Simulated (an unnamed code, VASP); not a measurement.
# C (C(110)) in two plane-wave programs

Aim: how closely do two programs agree when they are given the same cell, functional and k mesh? The structure shown is the end of the VASP relaxation below.

Program: the unnamed code. Level of theory: plane waves, with VASP 6.6.1 beside it; single point at PBEsol and band structure at PBEsol. Results are calculated unless marked as measured.

### Step 1. Set-up

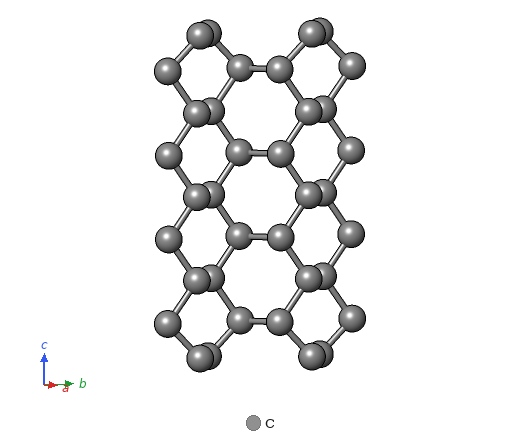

Start, viewed from the side, with the c axis up; carbon grey. 1×2×1 cells are drawn.

The cell holds 18 atoms: 18 C. Its edges and angles: a = 2.515 Å, b = 3.557 Å, c = 26.060 Å, α = 90.0°, β = 90.0°, γ = 90.0°. It derives from C. As first built, before any earlier steps moved the atoms: 9 layers, cut at this functional's lattice. Vacuum lies along c.

### Step 2. VASP: relaxation, PBEsol

This run makes the geometry at which the two programs are then compared.

Lines of VASP's logs that name or quote its potential files are left out.

INCAR

```
SYSTEM = C
PREC = Normal
ENCUT = 440
EDIFF = 1E-05
NELM = 120
ISMEAR = 0
SIGMA = 0.03
LREAL = Auto
ALGO = Fast
GGA = PS
NBANDS = 54
LORBIT = 11
LWAVE = .FALSE.
LCHARG = .FALSE.
KPAR = 4
LASPH = .TRUE.
IBRION = 2
NSW = 60
ISIF = 2
EDIFFG = -0.03
POTIM = 0.4
MAXMIX = 40
IDIPOL = 3
LDIPOL = .TRUE.
DIPOL = 0.5 0.5 0.5
```

POSCAR

```
C
1.0
    2.5149201836      0.0000000000      0.0000000000
    0.0000000000      3.5566342320      0.0000000000
    0.0000000000      0.0000000000     26.0596807346
C
18
Direct
    0.7500000000      0.3750000000      0.6930123600
    0.2500000000      0.6250000000      0.6930123600
    0.2500000000      0.8750000000      0.6447592700
    0.7500000000      0.1250000000      0.6447592700
    0.7500000000      0.3750000000      0.5965061800
    0.2500000000      0.6250000000      0.5965061800
    0.2500000000      0.8750000000      0.5482530900
    0.7500000000      0.1250000000      0.5482530900
    0.7500000000      0.3750000000      0.5000000000
    0.2500000000      0.6250000000      0.5000000000
    0.2500000000      0.8750000000      0.4517469100
    0.7500000000      0.1250000000      0.4517469100
    0.7500000000      0.3750000000      0.4034938200
    0.2500000000      0.6250000000      0.4034938200
    0.2500000000      0.8750000000      0.3552407300
    0.7500000000      0.1250000000      0.3552407300
    0.7500000000      0.3750000000      0.3069876400
    0.2500000000      0.6250000000      0.3069876400
```

KPOINTS

```
Automatic mesh
0
Gamma
9 7 1
0 0 0
```

PAW data sets: C (PBE family, release 64).

Command:

```console
mpirun -np 4 vasp_std
```

Numbers of over 12 decimals in the logs are rounded to 6 here.

The log of the run:

```text
[banner, memory and clock lines left out]
running    4 mpi-ranks, on    1 nodes
 distrk:  each k-point on    1 cores,    4 groups
 distr:  one band on    1 cores,    1 groups

 POSCAR found type information on POSCAR C
 POSCAR found :  1 types and      18 ions
|                                                                             |
|               ----> ADVICE to this user running VASP <----                  |
|                                                                             |
|     You enforced a specific xc type in the INCAR file but a different       |
|     [... a line on the potential file left out ...]
|     I HOPE YOU KNOW WHAT YOU ARE DOING!                                     |
|                                                                             |

 LDA part: xc-table for (Slater+PW92), standard interpolation
 POSCAR, INCAR and KPOINTS ok, starting setup
 FFT: planning ... GRIDC
 FFT: planning ... GRID_SOFT
 FFT: planning ... GRID
 WAVECAR not read
 entering main loop
       N       E                     dE             d eps       ncg     rms          rms(c)
DAV:   1     0.386010541794E+03    0.38601E+03   -0.31838E+04  2192   0.104E+03
DAV:   2    -0.131639869634E+03   -0.51765E+03   -0.49676E+03  2904   0.270E+02
DAV:   3    -0.170058113220E+03   -0.38418E+02   -0.37905E+02  2672   0.732E+01
DAV:   4    -0.171068836605E+03   -0.10107E+01   -0.10074E+01  3200   0.128E+01
DAV:   5    -0.171096132179E+03   -0.27296E-01   -0.27265E-01  3064   0.194E+00    0.165E+01
RMM:   6    -0.166734413407E+03    0.43617E+01   -0.29123E+00  2160   0.613E+00    0.961E+00
RMM:   7    -0.165327822063E+03    0.14066E+01   -0.49500E+00  2171   0.821E+00    0.187E+00
RMM:   8    -0.165327555409E+03    0.26665E-03   -0.32722E-01  2202   0.255E+00    0.344E-01
RMM:   9    -0.165330940823E+03   -0.33854E-02   -0.64477E-02  2296   0.951E-01    0.221E-01
RMM:  10    -0.165331243225E+03   -0.30240E-03   -0.87151E-03  2217   0.391E-01    0.606E-02
RMM:  11    -0.165332306791E+03   -0.10636E-02   -0.33061E-03  2525   0.197E-01    0.266E-02
RMM:  12    -0.165332826129E+03   -0.51934E-03   -0.55484E-04  2421   0.858E-02    0.208E-02
RMM:  13    -0.165333057864E+03   -0.23174E-03   -0.10084E-04  1977   0.348E-02    0.988E-03
RMM:  14    -0.165333251107E+03   -0.19324E-03   -0.64267E-05  1626   0.231E-02    0.583E-03
RMM:  15    -0.165333247716E+03    0.33907E-05   -0.30862E-05  1525   0.145E-02
   1 F= -.16533325E+03 E0= -.16533325E+03  d E =-.165333E+03
[... from here on, the cycles between the ionic steps are left out ...]
   2 F= -.16599236E+03 E0= -.16599103E+03  d E =-.659113E+00
   8 F= -.16701709E+03 E0= -.16701709E+03  d E =-.216612E-01
   9 F= -.16701744E+03 E0= -.16701744E+03  d E =-.220076E-01
  10 F= -.16702147E+03 E0= -.16702146E+03  d E =-.402503E-02
  11 F= -.16702438E+03 E0= -.16702438E+03  d E =-.693851E-02
  12 F= -.16703137E+03 E0= -.16703137E+03  d E =-.699106E-02
  13 F= -.16704010E+03 E0= -.16704009E+03  d E =-.157191E-01
  14 F= -.16704418E+03 E0= -.16704418E+03  d E =-.408668E-02
  15 F= -.16704574E+03 E0= -.16704574E+03  d E =-.564665E-02
  16 F= -.16704737E+03 E0= -.16704737E+03  d E =-.162963E-02
  17 F= -.16704787E+03 E0= -.16704787E+03  d E =-.212503E-02
 curvature:  -0.87 expect dE=-0.119E-02 dE for cont linesearch -0.327E-05
 trial: gam= 0.14193 g(F)=  0.137E-02 g(S)=  0.000E+00 ort = 0.265E-03 (trialstep = 0.391E+00)
 search vector abs. value=  0.182E-02
 bond charge predicted
       N       E                     dE             d eps       ncg     rms          rms(c)
DAV:   1    -0.167048160385E+03   -0.29299E-03   -0.22532E-02  2418   0.688E-01    0.262E-02
RMM:   2    -0.167048175649E+03   -0.15264E-04   -0.37722E-04  2204   0.890E-02    0.190E-02
RMM:   3    -0.167048187887E+03   -0.12238E-04   -0.59141E-05  1934   0.339E-02    0.869E-03
RMM:   4    -0.167048189508E+03   -0.16212E-05   -0.14114E-05  1476   0.151E-02
  18 F= -.16704819E+03 E0= -.16704819E+03  d E =-.319884E-03
 trial-energy change:   -0.000320  1 .order   -0.000316   -0.000548   -0.000084
 step:   0.4610(harm=  0.4610)  dis= 0.00112  next Energy=  -167.048193 (dE=-0.324E-03)
 reached required accuracy - stopping structural energy minimisation
```

Parts of OUTCAR (step 2):

```text
ion  position               nearest neighbor table
   1  0.750  0.375  0.693-   2 1.54   2 1.54   4 1.54
   2  0.250  0.625  0.693-   1 1.54   1 1.54   3 1.54
   3  0.250  0.875  0.645-   4 1.54   4 1.54   2 1.54   6 1.54
   4  0.750  0.125  0.645-   3 1.54   3 1.54   1 1.54   5 1.54
   5  0.750  0.375  0.597-   6 1.54   6 1.54   8 1.54   4 1.54
   6  0.250  0.625  0.597-   5 1.54   5 1.54   7 1.54   3 1.54
   7  0.250  0.875  0.548-   8 1.54   8 1.54   6 1.54  10 1.54
   8  0.750  0.125  0.548-   7 1.54   7 1.54   5 1.54   9 1.54
   9  0.750  0.375  0.500-  10 1.54  10 1.54  12 1.54   8 1.54
  10  0.250  0.625  0.500-   9 1.54   9 1.54  11 1.54   7 1.54
  11  0.250  0.875  0.452-  12 1.54  12 1.54  14 1.54  10 1.54
  12  0.750  0.125  0.452-  11 1.54  11 1.54  13 1.54   9 1.54
  13  0.750  0.375  0.403-  14 1.54  14 1.54  12 1.54  16 1.54
  14  0.250  0.625  0.403-  13 1.54  13 1.54  11 1.54  15 1.54
  15  0.250  0.875  0.355-  16 1.54  16 1.54  18 1.54  14 1.54
  16  0.750  0.125  0.355-  15 1.54  15 1.54  17 1.54  13 1.54
  17  0.750  0.375  0.307-  18 1.54  18 1.54  16 1.54
  18  0.250  0.625  0.307-  17 1.54  17 1.54  15 1.54

  LATTYP: Found a simple orthorhombic cell.
 ALAT       =     2.5149201836
 B/A-ratio  =     1.4142135624
 C/A-ratio  =    10.3620309322

 Subroutine GETGRP returns: Found  8 space group operations
 (whereof  4 operations were pure point group operations)

The static configuration has the point symmetry C_2h.
 The point group associated with its full space group is D_2h.

 Found     20 irreducible k-points:

   k-points           NKPTS =     20   k-points in BZ     NKDIM =     20   number of bands    NBANDS=     54

   dimension x,y,z NGX =    14 NGY =   18 NGZ =  140
   dimension x,y,z NGXF=    28 NGYF=   36 NGZF=  280

   ENCUT  =  440.0 eV  32.34 Ry    5.69 a.u.   4.30  6.08 44.57*2*pi/ulx,y,z

   NELECT =      72.0000    total number of electrons

 k-points in reciprocal lattice and weights: Automatic mesh
   0.00000000  0.00000000  0.00000000       0.016
   0.11111111  0.00000000  0.00000000       0.032
   0.22222222  0.00000000  0.00000000       0.032
   0.33333333  0.00000000  0.00000000       0.032
   0.44444444  0.00000000  0.00000000       0.032
   0.00000000  0.14285714  0.00000000       0.032
   0.11111111  0.14285714  0.00000000       0.063
   0.22222222  0.14285714  0.00000000       0.063
   0.33333333  0.14285714  0.00000000       0.063
[...]
0.33333333  0.42857143  0.00000000       0.063
   0.44444444  0.42857143  0.00000000       0.063

 dipolmoment           0.000000      0.000000     -0.000000 electrons x Angstroem

 average (electrostatic) potential at core
       1 -53.7176       2 -53.7176       3 -54.3595       4 -54.3595       5 -54.4958
       6 -54.4958       7 -54.6226       8 -54.6226       9 -54.6064      10 -54.6064
      11 -54.6226      12 -54.6226      13 -54.4958      14 -54.4958      15 -54.3595
      16 -54.3595      17 -53.7176      18 -53.7176

 E-fermi :   1.4957

 k-point     1 :       0.0000    0.0000    0.0000
  band No.  band energies     occupation
    ...
     32      -0.6718      2.00000
     33      -0.1732      2.00000
     34       0.3686      2.00000
     35       0.9115      2.00000
     36       1.3367      2.00000
     37       3.9564      0.00000
     38       4.4136      0.00000
     39       5.4339      0.00000
     40       5.9670      0.00000
     41       6.1824      0.00000
    ...

 k-point     2 :       0.1111    0.0000    0.0000
  band No.  band energies     occupation
    ...
     32      -1.1974      2.00000
     33      -0.7388      2.00000
     34      -0.6851      2.00000
     35       0.5368      2.00000
     36       0.6632      2.00000
     37       4.1742      0.00000
     38       4.5232      0.00000
     39       6.1991      0.00000
     40       6.2625      0.00000
     41       6.5225      0.00000
    ...

 k-point     3 :       0.2222    0.0000    0.0000
  band No.  band energies     occupation
    ...
     32      -2.7963      2.00000
     33      -2.5018      2.00000
     34      -1.0097      2.00000
     35      -0.3520      2.00000
     36      -0.2722      2.00000
     37       3.9989      0.00000
     38       4.2179      0.00000
     39       5.4469      0.00000
     40       5.7926      0.00000
     41       6.4882      0.00000
    ...

  Total       -4.5980931     15.8805290     -1.2313651      0.0000000      0.0000000      0.0000000
  in kB      -31.6050037    109.1548520     -8.4637910      0.0000000      0.0000000      0.0000000
  external PRESSURE =      23.0286858 kB  Pullay stress =       0.0000000 kB

  energy-cutoff  :      440.00
  volume of cell :      233.09
      direct lattice vectors                 reciprocal lattice vectors
     2.514920184  0.000000000  0.000000000     0.397626933  0.000000000  0.000000000
     0.000000000  3.556634232  0.000000000     0.000000000  0.281164701  0.000000000
     0.000000000  0.000000000 26.059680735     0.000000000  0.000000000  0.038373456

 POSITION                                       TOTAL-FORCE (eV/Angst)
 -----------------------------------------------------------------------------------
      1.88619      1.43864     17.89124        -0.000000      0.007995      0.006675
      0.62873      2.11800     17.89124         0.000000     -0.007995      0.006675
      0.62873      3.14736     16.83395         0.000000      0.000061     -0.018502
      1.88619      0.40928     16.83395         0.000000     -0.000061     -0.018502
      1.88619      1.33658     15.54530        -0.000000      0.004881     -0.022181
      0.62873      2.22005     15.54530        -0.000000     -0.004881     -0.022181
      0.62873      3.11330     14.29001         0.000000      0.002658      0.012439
      1.88619      0.44333     14.29001         0.000000     -0.002658      0.012439
      1.88619      1.33463     13.02984         0.000000     -0.010036      0.000000
      0.62873      2.22201     13.02984        -0.000000      0.010036      0.000000
      0.62873      3.11330     11.76967         0.000000      0.002658     -0.012439
      1.88619      0.44333     11.76967        -0.000000     -0.002658     -0.012439
      1.88619      1.33658     10.51438        -0.000000      0.004881      0.022181
      0.62873      2.22005     10.51438        -0.000000     -0.004881      0.022181
      0.62873      3.14736      9.22573         0.000000      0.000061      0.018502
      1.88619      0.40928      9.22573        -0.000000     -0.000061      0.018502
      1.88619      1.43864      8.16844         0.000000      0.007995     -0.006675
      0.62873      2.11800      8.16844         0.000000     -0.007995     -0.006675
 -----------------------------------------------------------------------------------
    total drift:                                0.000000     -0.000000     -0.000000

  FREE ENERGIE OF THE ION-ELECTRON SYSTEM (eV)
  ---------------------------------------------------
  free  energy   TOTEN  =      -167.0481895081 eV

  energy  without entropy=     -167.0481842187  energy(sigma->0) =     -167.04818686

 reached required accuracy - stopping structural energy minimisation

 vacuum level on the upper side and lower side of the slab         6.608         6.608

 total charge
# of ion       s       p       d       tot
------------------------------------------
    1        0.853   1.759   0.000   2.613
    2        0.853   1.759   0.000   2.613
    3        0.840   1.770   0.000   2.610
    4        0.840   1.770   0.000   2.610
    5        0.830   1.733   0.000   2.563
    6        0.830   1.733   0.000   2.563
    7        0.828   1.747   0.000   2.575
    8        0.828   1.747   0.000   2.575
    9        0.828   1.749   0.000   2.577
   10        0.828   1.749   0.000   2.577
   11        0.828   1.747   0.000   2.575
   12        0.828   1.747   0.000   2.575
   13        0.830   1.733   0.000   2.563
   14        0.830   1.733   0.000   2.563
   15        0.840   1.770   0.000   2.610
   16        0.840   1.770   0.000   2.610
   17        0.853   1.759   0.000   2.613
   18        0.853   1.759   0.000   2.613
--------------------------------------------------
tot         15.060  31.538   0.000  46.597

[... 3 further parts left out ...]
```

(Continued in part 2 of 3.)

[Lines on the potential files, build, host, timing and source positions are cut from VASP's logs without a mark.]

[Logs are printed without paths, hosts, clocks, repeated set-up lines and the standing remarks that a program may print on its own settings, such as how far it seeks lower states.]

[Hosts, paths, dates, database ids (printed as entryN), source tags and the programs' standing remarks are cut or masked in the printed files.]
